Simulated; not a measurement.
**KGe7: a trial structure relaxed**

The task: take a trial cell of KGe7 to zero force and stress.

Computed with an electronic-structure code (DFT PBE, scalar-relativistic, plane waves, PAW, unless a step's input says otherwise).

## Step 1: The system as given

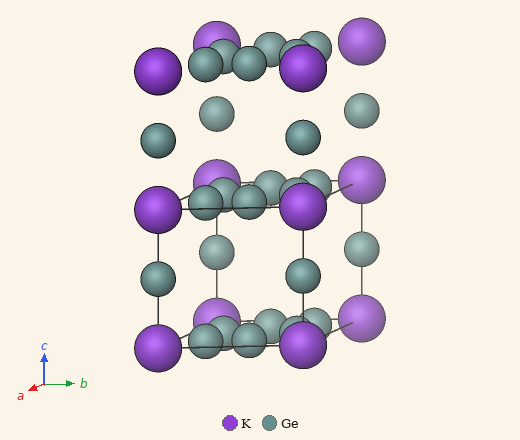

Start, viewed slightly off an axis; potassium purple, germanium teal. 1×1×2 cells are drawn. Atoms on the faces are drawn again on the opposite ones.

As a file:

```cif
data_structure
_symmetry_space_group_name_H-M 'P 1'
_symmetry_Int_Tables_number 1
_cell_length_a 5.8197
_cell_length_b 5.8197
_cell_length_c 5.6393
_cell_angle_alpha 90.000
_cell_angle_beta 90.000
_cell_angle_gamma 120.000
_cell_volume 165.41
loop_
_atom_site_label
_atom_site_type_symbol
_atom_site_fract_x
_atom_site_fract_y
_atom_site_fract_z
_atom_site_occupancy
K1 K 0.00000 0.00000 0.00000 1
Ge1 Ge 0.76691 0.23309 0.00000 1
Ge2 Ge 0.76691 0.53382 0.00000 1
Ge3 Ge 0.46618 0.23309 0.00000 1
Ge4 Ge 0.23309 0.76691 0.00000 1
Ge5 Ge 0.23309 0.46618 0.00000 1
Ge6 Ge 0.53382 0.76691 0.00000 1
Ge7 Ge 0.00000 0.00000 0.50000 1
```

A structure generator made this guess: random cell by space group and Wyckoff sites (P6/mmm, No. 191). Its size is a rough estimate.

## Step 2: The guess as it stands, on a coarse mesh

The input, input.yaml:

```yaml
crystal:
  lattice:
    - [5.81966973, 0.0, 0.0]
    - [-2.90983486, 5.03998182, 0.0]
    - [0.0, 0.0, 5.63926991]
  atoms:
    - { symbol: K, position: [0.0, 0.0, 0.0] }
    - { symbol: Ge, position: [0.766912, 0.233088, 0.0] }
    - { symbol: Ge, position: [0.766912, 0.533824, 0.0] }
    - { symbol: Ge, position: [0.466176, 0.233088, 0.0] }
    - { symbol: Ge, position: [0.233088, 0.766912, 0.0] }
    - { symbol: Ge, position: [0.233088, 0.466176, 0.0] }
    - { symbol: Ge, position: [0.533824, 0.766912, 0.0] }
    - { symbol: Ge, position: [0.0, 0.0, 0.5] }
basis:
  ecutwfc: 420
kpoints:
  mp_grid: { grid: [3, 3, 4] }
hamiltonian:
  xc: pbe
scf:
  occupations: { method: gaussian, width: 0.1 }
  lower_state_search: "off"
output:
  forces: true
  stress: true
  eigenvalues: true
```

Launch:

```
> dft run input.yaml --threads 1 --pin off --max-ram 2048MiB --backend cpu --events-out ev --progress --plain --runs-dir out
```

Log, cut to the lines that bear on the results:

```text
Warning: RAYON_NUM_THREADS=1 ignored (pool sized by the plan → 1); use --threads N
[...]
Pseudopotentials: kind: paw
Pseudopotential: K, paw, valence charge 9, recommended cutoff 420 eV (normal), K.paw
Pseudopotential: Ge, paw, valence charge 14, recommended cutoff 420 eV (normal), Ge.paw
Functional definition: PBE
[...]
Crystal: 8 atoms, lattice volume = 165.406 Å³
Basis set: ecut = 420 eV, 3259 PW (Γ), exchange–correlation on 80×80×80 points (8 copies of the dense FFT grid, shifted against one another)
Bands: 65, of which v1, the nominal top of the filled ones, is band 54 counted from 1 (53 counted from 0)
Symmetry: 24 space group operations
Space group: P6/mmm (ITA 191), of the structure as read, at distance tolerance 5.5e-5 Å
k-points: 9 of 36
[...]
SCF iter   1: F=—  HF=-31553.728127 eV  |F-HF|=—  |Δ(HF+E_count)|=         —  Δρ=7.48e-3  dr2=1.76e-1  ethr=1.77e-3  ⟨swp⟩=9.7  Hψ=2803  notcnv=0  defer=3
[...]
SCF iter   8: F=-31553.685520 eV  HF=-31553.685520 eV  |F-HF|=2.46e-8  |Δ(HF+E_count)|=   8.24e-8  Δρ=4.37e-6  dr2=2.92e-8  ethr=9.35e-11  ⟨swp⟩=10.1  Hψ=2447  notcnv=0
[...]
SCF converged after 8 iterations
Free energy (F): -31553.685520 eV
[...]
E sigma→0 (E₀):  -31553.677696 eV
Entropy (-TS):   -0.015648 eV (-1.956 meV/atom)
Fermi energy:    9.638862 eV
[...]
--- Forces (eV/Å), atoms counted from 1 ---
  atom   1  K      0.00000000    -0.00000000     0.00000000
  atom   2  Ge    29.67336707   -17.13192649     0.00000000
  atom   3  Ge     0.00000002    34.26385294     0.00000000
  atom   4  Ge   -29.67336709   -17.13192646     0.00000000
  atom   5  Ge   -29.67336707    17.13192649     0.00000000
  atom   6  Ge    -0.00000002   -34.26385294     0.00000000
  atom   7  Ge    29.67336709    17.13192646     0.00000000
  atom   8  Ge     0.00000000    -0.00000000     0.00000000
[...]
--- Stress (GPa, compression-positive) ---
      161.078067      -0.000000       0.000000
       -0.000000     161.078067       0.000000
        0.000000       0.000000      -0.677456
  P = ⅓ Tr σ = 107.1596 GPa (1071.596 kbar)
--- Band table (eV; the first three rows and the last of 9) ---
[...]
```

Run time: 4.3 s. Hardware: 1 thread of Intel Xeon Platinum 8488C (Sapphire Rapids), shared host; peak memory 0.49 GiB.

Read-out: pressure 107.2 GPa, largest force 34.26 eV/Å, gap on this mesh none (metal). A cheap, loose relaxation comes first.

## Step 3: Rough relaxation on the coarse mesh

Edit input.yaml of step 2 so:

```diff
@@ -27 +27,6 @@
   eigenvalues: true
+relax:
+  adjacent_minimum: "off"
+  f_tol: 0.04
+  max_steps: 70
+  cell: { stress_tol: 0.4 }
```

Launch:

```
> dft run input.yaml --threads 1 --pin off --max-ram 2048MiB --backend cpu --events-out ev --progress --plain --runs-dir out
```

Log:

```text
Warning: RAYON_NUM_THREADS=1 ignored (pool sized by the plan → 1); use --threads N
Engine: dft, x86_64-unknown-linux-gnu
Pseudopotentials: kind: paw
Pseudopotential: K, paw, valence charge 9, recommended cutoff 420 eV (normal), K.paw
Pseudopotential: Ge, paw, valence charge 14, recommended cutoff 420 eV (normal), Ge.paw
Functional definition: PBE
  parameter kappa = 0.804
  parameter beta = 0.06672455060314922
  exchange = pbe_x(kappa = kappa, mu = beta*pi^2/3)
  correlation = pbe_c(beta = beta)
Crystal: 8 atoms, lattice volume = 165.406 Å³
Basis set: ecut = 420 eV, 3259 PW (Γ), exchange–correlation on 80×80×80 points (8 copies of the dense FFT grid, shifted against one another)
Bands: 65, of which v1, the nominal top of the filled ones, is band 54 counted from 1 (53 counted from 0)
Symmetry: 24 space group operations
Space group: P6/mmm (ITA 191), of the structure as read, at distance tolerance 5.5e-5 Å
k-points: 9 of 36
Non-local potential: K, projectors of the file, l = 0: 3, l = 1: 2, l = 2: 2
Non-local potential: Ge, projectors of the file, l = 0: 2, l = 1: 2, l = 2: 3, l = 3: 1
PAW form: soft (Blöchl's): semilocal exchange-correlation on the pseudo side does not see the compensation charge
PAW one-centre angular grid: K, 110 points (default); XC on 64 Gauss nodes
PAW one-centre angular grid: Ge, 590 points (default); XC on 64 Gauss nodes
Initial density: superposition of atomic densities (neutral atoms: chi_scale 0, normalization atom), corrected by the library's trained network
Initial wavefunctions: pseudopotential atomic-orbital guess
Functional: x = pbe(κ = 0.804, μ = 0.2195149727645171), c = pbe(β = 0.06672455060314922)
SCF iter   1: F=—  HF=-31553.728039 eV  |F-HF|=—  |Δ(HF+E_count)|=         —  Δρ=7.48e-3  dr2=1.75e-1  ethr=1.77e-3  ⟨swp⟩=9.7  Hψ=2783  notcnv=0  defer=3
preconditioner: auto → LDOS  [insulator: Δε(μ)=0.304 eV  Ē_g=23.849 eV  σ=0.100 eV  W_gap=0.74  n_scr=46 (ndim 8)  ℏωp=29.9 eV  f_vac=0.216  D(μ)=3.20/eV (n_scr^D=20)  ε∞_Penn≈2.6  β→1.0]
SCF iter   2: F=—  HF=-31553.685727 eV  |F-HF|=—  |Δ(HF+E_count)|=   4.23e-2  Δρ=3.14e-3  dr2=1.44e-2  ethr=1.64e-4  ⟨swp⟩=3.0  Hψ=1298  notcnv=0  defer=41
SCF iter   3: F=—  HF=-31553.685226 eV  |F-HF|=—  |Δ(HF+E_count)|=   5.01e-4  Δρ=1.36e-3  dr2=2.40e-3  ethr=1.35e-5  ⟨swp⟩=2.0  Hψ=1029  notcnv=0  defer=41
SCF iter   4: F=—  HF=-31553.685123 eV  |F-HF|=—  |Δ(HF+E_count)|=   1.03e-4  Δρ=6.26e-4  dr2=6.92e-4  ethr=2.24e-6  ⟨swp⟩=2.0  Hψ=1017  notcnv=0  defer=41
SCF iter   5: F=—  HF=-31553.685356 eV  |F-HF|=—  |Δ(HF+E_count)|=   2.34e-4  Δρ=2.26e-4  dr2=7.83e-5  ethr=6.47e-7  ⟨swp⟩=2.0  Hψ=1014  notcnv=0  defer=41
SCF iter   6: F=—  HF=-31553.685515 eV  |F-HF|=—  |Δ(HF+E_count)|=   1.59e-4  Δρ=6.30e-5  dr2=5.56e-6  ethr=7.32e-8  ⟨swp⟩=2.0  Hψ=1024  notcnv=0  defer=41
SCF iter   7: F=—  HF=-31553.685520 eV  |F-HF|=—  |Δ(HF+E_count)|=   5.09e-6  Δρ=1.44e-5  dr2=2.22e-7  ethr=5.19e-9  ⟨swp⟩=2.1  Hψ=1029  notcnv=0  defer=41
SCF iter   8: F=-31553.685520 eV  HF=-31553.685520 eV  |F-HF|=2.43e-8  |Δ(HF+E_count)|=   8.14e-8  Δρ=4.36e-6  dr2=2.90e-8  ethr=9.35e-11  ⟨swp⟩=12.2  Hψ=2791  notcnv=0
SCF 1 converged in 8 iterations: F = -31553.685520 eV  dr2 = 2.90e-8
relax step   1: F+E_penalty+E_count = -31553.68552033 eV  Δ(F+E_penalty+E_count) = +0.000e0 eV  max|allowed force component| = 3.426e1 eV/Å  Δτ_max = 0.0000 Å  P = +107.160 GPa  Ω = 165.406 Å³  (8 SCF iters, dr2 threshold 1.00e-7 eV, accepted)
[... from here on, the SCF cycles and remarks between the steps are left out ...]
relax step   2: F+E_penalty+E_count = -31579.10085053 eV  Δ(F+E_penalty+E_count) = -2.542e1 eV  max|allowed force component| = 6.372e0 eV/Å  Δτ_max = 0.1241 Å  P = +49.643 GPa  Ω = 182.261 Å³  energy of the carried Pulay correction = -5.703e-3 eV  (7 SCF iters, dr2 threshold 8.00e-7 eV, accepted)
relax step   3: F+E_penalty+E_count = -31585.88494530 eV  Δ(F+E_penalty+E_count) = -6.784e0 eV  max|allowed force component| = 2.945e0 eV/Å  Δτ_max = 0.0155 Å  P = +29.763 GPa  Ω = 199.295 Å³  energy of the carried Pulay correction = -1.093e-2 eV  (7 SCF iters, dr2 threshold 8.00e-7 eV, accepted)
relax step   4: F+E_penalty+E_count = -31589.90882311 eV  Δ(F+E_penalty+E_count) = -4.024e0 eV  max|allowed force component| = 9.898e-1 eV/Å  Δτ_max = 0.0126 Å  P = +16.629 GPa  Ω = 217.481 Å³  energy of the carried Pulay correction = -1.601e-2 eV  (7 SCF iters, dr2 threshold 8.00e-7 eV, accepted)
relax step   5: F+E_penalty+E_count = -31591.96487979 eV  Δ(F+E_penalty+E_count) = -2.056e0 eV  max|allowed force component| = 9.811e-2 eV/Å  Δτ_max = 0.0037 Å  P = +7.016 GPa  Ω = 236.804 Å³  energy of the carried Pulay correction = -2.091e-2 eV  (7 SCF iters, dr2 threshold 8.00e-7 eV, accepted)
relax step   6: F+E_penalty+E_count = -31592.52772631 eV  Δ(F+E_penalty+E_count) = -5.628e-1 eV  max|allowed force component| = 3.112e-1 eV/Å  Δτ_max = 0.0086 Å  P = -1.625 GPa  Ω = 257.225 Å³  energy of the carried Pulay correction = -2.562e-2 eV  (7 SCF iters, dr2 threshold 8.00e-7 eV, accepted)
relax step   7: F+E_penalty+E_count = -31592.56058254 eV  Δ(F+E_penalty+E_count) = -3.286e-2 eV  max|allowed force component| = 1.833e-1 eV/Å  Δτ_max = 0.0026 Å  P = -0.269 GPa  Ω = 252.731 Å³  energy of the carried Pulay correction = -2.462e-2 eV  (6 SCF iters, dr2 threshold 8.00e-7 eV, accepted)
relax step   8: F+E_penalty+E_count = -31592.57569167 eV  Δ(F+E_penalty+E_count) = -1.511e-2 eV  max|allowed force component| = 6.320e-2 eV/Å  Δτ_max = 0.0049 Å  P = +0.136 GPa  Ω = 250.141 Å³  energy of the carried Pulay correction = -2.404e-2 eV  (5 SCF iters, dr2 threshold 8.00e-7 eV, accepted)
relax step   9: F+E_penalty+E_count = -31592.58523922 eV  Δ(F+E_penalty+E_count) = -9.548e-3 eV  max|allowed force component| = 4.644e-2 eV/Å  Δτ_max = 0.0056 Å  P = +0.133 GPa  Ω = 247.707 Å³  energy of the carried Pulay correction = -2.348e-2 eV  (5 SCF iters, dr2 threshold 6.53e-7 eV, accepted)
relax step  10: F+E_penalty+E_count = -31592.58606436 eV  Δ(F+E_penalty+E_count) = -8.251e-4 eV  max|allowed force component| = 2.183e-2 eV/Å  Δτ_max = 0.0005 Å  P = +0.015 GPa  Ω = 247.348 Å³  energy of the carried Pulay correction = -2.340e-2 eV  (4 SCF iters, dr2 threshold 1.35e-7 eV, accepted)
relax step  11: F+E_penalty+E_count = -31593.71090948 eV  Δ(F+E_penalty+E_count) = -1.125e0 eV  max|allowed force component| = 1.032e-1 eV/Å  Δτ_max = 0.0000 Å  P = +6.065 GPa  Ω = 247.348 Å³  stress off target by 8.47e0 GPa  SCF on the basis re-selected at this cell (its energy is not comparable with the rows above)  (9 SCF iters)
relax step  12: F+E_penalty+E_count = -31594.26240347 eV  Δ(F+E_penalty+E_count) = -5.515e-1 eV  max|allowed force component| = 8.420e-2 eV/Å  Δτ_max = 0.0152 Å  P = +3.311 GPa  Ω = 263.817 Å³  energy of the carried Pulay correction = -2.754e-3 eV  (6 SCF iters, dr2 threshold 8.00e-7 eV, accepted)
relax step  13: F+E_penalty+E_count = -31594.59701747 eV  Δ(F+E_penalty+E_count) = -3.346e-1 eV  max|allowed force component| = 2.849e-2 eV/Å  Δτ_max = 0.0267 Å  P = +0.821 GPa  Ω = 290.297 Å³  energy of the carried Pulay correction = -9.179e-3 eV  (8 SCF iters, dr2 threshold 8.00e-7 eV, accepted)
relax step  14: F+E_penalty+E_count = -31594.63677197 eV  Δ(F+E_penalty+E_count) = -3.975e-2 eV  max|allowed force component| = 3.051e-2 eV/Å  Δτ_max = 0.0201 Å  P = -0.240 GPa  Ω = 313.330 Å³  energy of the carried Pulay correction = -1.403e-2 eV  (8 SCF iters, dr2 threshold 8.00e-7 eV, accepted)
relax step  15: F+E_penalty+E_count = -31594.64722582 eV  Δ(F+E_penalty+E_count) = -1.045e-2 eV  max|allowed force component| = 1.221e-2 eV/Å  Δτ_max = 0.0079 Å  P = +0.028 GPa  Ω = 311.155 Å³  energy of the carried Pulay correction = -1.359e-2 eV  (6 SCF iters, dr2 threshold 5.89e-7 eV, accepted)
relax step  16: F+E_penalty+E_count = -31594.67636686 eV  Δ(F+E_penalty+E_count) = -2.914e-2 eV  max|allowed force component| = 8.556e-3 eV/Å  Δτ_max = 0.0000 Å  P = +0.225 GPa  Ω = 311.155 Å³  stress off target by 2.61e-1 GPa  SCF on the basis re-selected at this cell (its energy is not comparable with the rows above)  (8 SCF iters)
basis re-selected at this cell: Δ(F+E_penalty+E_count) = -2.914e-2 eV, ΔP = +0.197 GPa vs the last step (what re-selecting the basis moved, of the pressure what is left beyond the Pulay correction that the steps carried, after the strain that the cell walked since its last selection, with what the two solves' SCF thresholds leave and, on support functions, any second-order correction that the steps lacked; it is no measure of the basis error at this ecutwfc). The dense FFT grid was sized anew with the basis: this SCF ran on 54×54×40 points, the steps before it on 50×50×40, so part of this shift can come from that change (see relax.cell in the input reference). This SCF's stress stands 2.61e-1 GPa from its target on what of the cell is left free (relax.cell.stress_tol is 4.00e-1 GPa) and its largest allowed force component is 8.56e-3 eV/Å (relax.f_tol is 4.00e-2 eV/Å): within both
SCF converged after 8 iterations
Free energy (F): -31594.676367 eV
Harris-Foulkes:  -31594.676367 eV  (|F-HF|=8.37e-9)
Internal energy: -31594.632538 eV  (E = F + TS)
E sigma→0 (E₀):  -31594.654453 eV
Entropy (-TS):   -0.043828 eV (-5.479 meV/atom)
Fermi energy:    3.005067 eV
--- Per-component energies (eV) ---
  E_band       = -1666.923990
  E_kinetic    = 1018.058928
  E_local      = -22853.403582  (includes V_loc(G=0)·N_el)
  E_nonlocal   = 2916.502140
  E_hartree    = 10012.311653
  E_xc         = -655.182911
  E_vxc        = -603.606788  (∫ρ·V_xc dr)
  E_paw        = -14893.408385  (= ΣΔE_a)
  E_vpaw       = -2169.096811  (= ΣTr[D̂ρ^β])
  E_aug_tail   = 0.002169  (compensation charges beyond the density's cutoff)
  E_ewald      = -7139.512550
  E_smearing   = -0.043828  (= −TS)
  E_closure    = -0.000000  (closes the sum)
  Σ components = -31594.676367   (vs F -31594.676367, Δ=0.00e0)
--- Forces (eV/Å), atoms counted from 1 ---
  atom   1  K     -0.00000000     0.00000000     0.00000000
  atom   2  Ge     0.00740938    -0.00427781     0.00000000
  atom   3  Ge     0.00000000     0.00855561     0.00000000
  atom   4  Ge    -0.00740938    -0.00427781     0.00000000
  atom   5  Ge    -0.00740938     0.00427781     0.00000000
  atom   6  Ge    -0.00000000    -0.00855561     0.00000000
  atom   7  Ge     0.00740938     0.00427781     0.00000000
  atom   8  Ge     0.00000000    -0.00000000     0.00000000
  max |Σ_I F_I| component: 5.03e-17 eV/Å
--- Stress (GPa, compression-positive) ---
        0.260590      -0.000000       0.000000
       -0.000000       0.260590      -0.000000
        0.000000      -0.000000       0.153623
  P = ⅓ Tr σ = 0.2249 GPa (2.249 kbar)
--- Band table (eV; the first three rows and the last of 9) ---
  k-point 0: bands = ["-26.8476", "-22.0945", "-22.0945", "-22.0586", "-22.0586", "-22.0534", "-21.5770", "-21.5668", "-21.5544", "-21.5544", "-21.5509", "-21.5509", "-21.5276", "-21.5088", "-21.5011", "-21.4987", "-21.4987", "-21.4938", "-21.4938", "-21.4809", "-21.4642", "-21.4539", "-21.4539", "-21.4485", "-21.4485", "-21.4470", "-21.4187", "-21.4187", "-21.4170", "-21.4170", "-21.3774", "-21.3774", "-21.3756", "-21.3756", "-21.3661", "-21.3154", "-10.5636", "-10.5630", "-10.5630", "-7.7866", "-6.4675", "-4.6952", "-3.8325", "-3.8325", "-3.6837", "-3.6837", "-0.2047", "1.1080", "2.7596", "2.7596", "2.8199", "2.9142", "2.9142", "3.6483", "3.6483", "3.8098", "3.9616", "3.9881", "3.9881", "4.0527", "4.6790", "4.6790", "6.2879", "6.3286", "6.3286"]
[... 3 lines left out ...]
--- Relaxed structure (14 steps of the walk, 14 accepted, 2 SCFs on fresh bases) ---
  F+E_penalty+E_count = -31594.67636686 eV   max|allowed force component| = 8.556e-3 eV/Å   (the final SCF, on the basis selected at the relaxed cell)
  cell:  # Å, volume = 311.1554 Å³
    - [7.815825169430621, -3.8769114361602894e-9, 0.0]
    - [-3.9079125813578064, 6.768703150203189, 0.0]
    - [0.0, 0.0, 5.881620350471941]
  atoms:
    - { symbol: K, position: [-1.3561967975167714e-18, -1.0124096980884475e-18, 0.0] }
    - { symbol: Ge, position: [0.7749128924956273, 0.22508710750437272, 0.0] }
    - { symbol: Ge, position: [0.7749128924956272, 0.5498257849912547, 0.0] }
    - { symbol: Ge, position: [0.4501742150087453, 0.22508710750437264, 0.0] }
    - { symbol: Ge, position: [0.2250871075043727, 0.7749128924956273, 0.0] }
    - { symbol: Ge, position: [0.22508710750437266, 0.4501742150087453, 0.0] }
    - { symbol: Ge, position: [0.5498257849912545, 0.7749128924956272, 0.0] }
    - { symbol: Ge, position: [-1.3561967975167712e-18, -1.012409698088447e-18, 0.4999999999999999] }
```

Wall time 87 s (1 thread of Intel Xeon Platinum 8488C (Sapphire Rapids), shared host); peak memory 0.64 GiB.

Step by step:

| step | E - E(step 1) (eV/cell) | largest force component (eV/Å) | pressure (GPa) | volume (Å³) |
| --- | --- | --- | --- | --- |
| 1 | 0.0000 | 34.2639 | 107.16 | 165.41 |
| 2 | -25.4153 | 6.3720 | 49.64 | 182.26 |
| 3 | -32.1994 | 2.9449 | 29.76 | 199.30 |
| 4 | -36.2233 | 0.9898 | 16.63 | 217.48 |
| 5 | -38.2794 | 0.0981 | 7.02 | 236.80 |
| 6 | -38.8422 | 0.3112 | -1.63 | 257.23 |
| 7 | -38.8751 | 0.1833 | -0.27 | 252.73 |
| 8 | -38.8902 | 0.0632 | 0.14 | 250.14 |
| 9 | -38.8997 | 0.0464 | 0.13 | 247.71 |
| 10 | -38.9005 | 0.0218 | 0.02 | 247.35 |
| 11 | -40.0254 | 0.1032 | 6.06 | 247.35 |
| 12 | -40.5769 | 0.0842 | 3.31 | 263.82 |
| 13 | -40.9115 | 0.0285 | 0.82 | 290.30 |
| 14 | -40.9513 | 0.0305 | -0.24 | 313.33 |
| 15 | -40.9617 | 0.0122 | 0.03 | 311.16 |
| 16 | -40.9908 | 0.0086 | 0.22 | 311.16 |

Step 1 is the start. Steps 11, 16 each repeat the geometry before them on a plane-wave basis chosen anew, so the energy can jump there without any move.

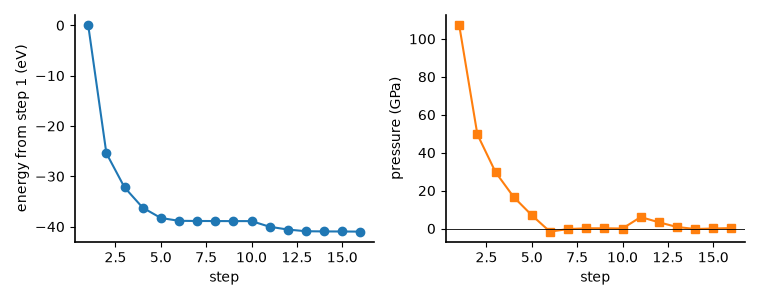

Energy and pressure along the relaxation.

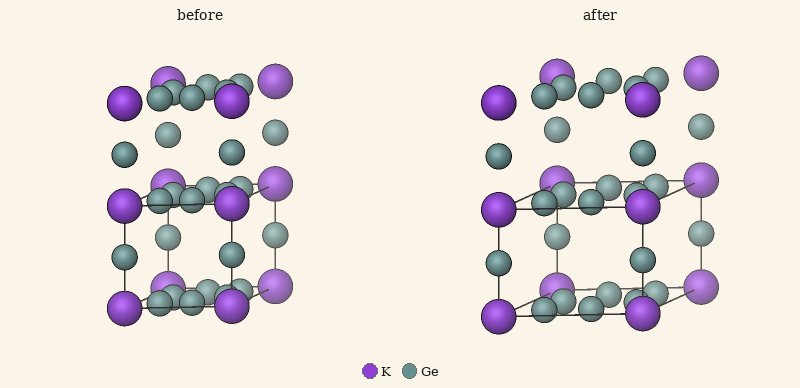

Before and after, at one scale.

|  | before | after | change |
| --- | --- | --- | --- |
| a (Å) | 5.820 | 7.816 | +34.3 % |
| b (Å) | 5.820 | 7.816 | +34.3 % |
| c (Å) | 5.639 | 5.882 | +4.3 % |
| volume (Å³/atom) | 20.68 | 38.89 | +88.1 % |
| shortest distance (Å) | 1.750 | 2.538 | +45.0 % |
| space group (0.01 Å) | P6/mmm | P6/mmm | same |

The run keeps the 24 symmetry operations of the start, so it could not have lowered the symmetry.

[end of part 1 of 2]
